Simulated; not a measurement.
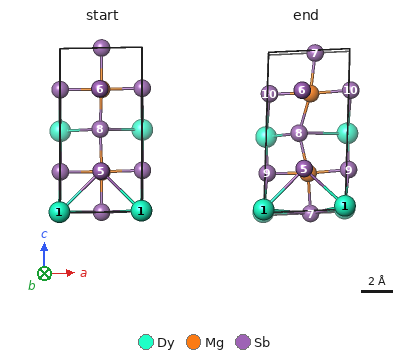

The structure of solid DyMgSb$_{3}$ (a generated structure, set up in P1) (coarse preliminary run) before (left) and after (right) a relaxation, at one scale.

Style: ball-and-stick. Shown: the cell of the calculation, along the b axis.

The calculation used an electronic-structure code, DFT PBE, scalar-relativistic, plane waves, PAW; 4f electrons in the core of a trivalent norm-conserving potential. Set-up: plane-wave cutoff 630 eV; k-point mesh 4 × 4 × 2; occupations gaussian; smearing width 0.2 eV; no spin polarisation; cell and atoms relaxed; force threshold 0.025 eV/Å; at most 60 steps.

### Summarise the run.

The run was cut off at its time limit before the relaxation converged, so the last structure is only a point on the way. The largest move relative to the cell is that of a Sb atom, 0.50 Å roughly along [−3 1 0]. Largest moves by element: Sb 0.50 Å, Dy 0.19 Å, Mg 0.16 Å. Cell: a 5.420 → 5.376 Å (−0.8 %), b 5.249 → 5.266 Å (+0.3 %), c 10.852 → 10.626 Å (−2.1 %), α 91.2° → 95.2°, β 89.0° → 85.7°, γ 90.0° → 90.6°. Volume −3.2 %. Among the contacts that change: Dy–Sb 3.884 → 4.448 Å, Dy–Sb 3.663 → 3.122 Å, Dy–Sb 3.696 → 3.261 Å, Dy–Sb 3.851 → 4.250 Å. Among the angles between lasting bonds that change: Mg–Sb–Mg 175.7° → 150.1°, Mg–Sb–Mg 175.0° → 155.7°, Sb–Mg–Sb 175.0° → 155.7°. The space group stays P1 (No. 1). The energy falls by 135 meV per atom in 3 geometry steps. The largest force component goes from 1.4 to 0.85 eV/Å. The pressure goes from −0.52 to 1.21 GPa.

Run time: the PBE cell relaxation behind this (10 atoms in its input) was stopped at its time limit after 7 min of wall time on one thread of Arm Neoverse V2, with a peak memory of 0.96 GiB. The command was `dft run input.yaml --threads 1 --pin off --max-ram 2560MiB --backend cpu --events-out ev --progress --plain --runs-dir out`. The host was shared with other jobs. The program was a development build.
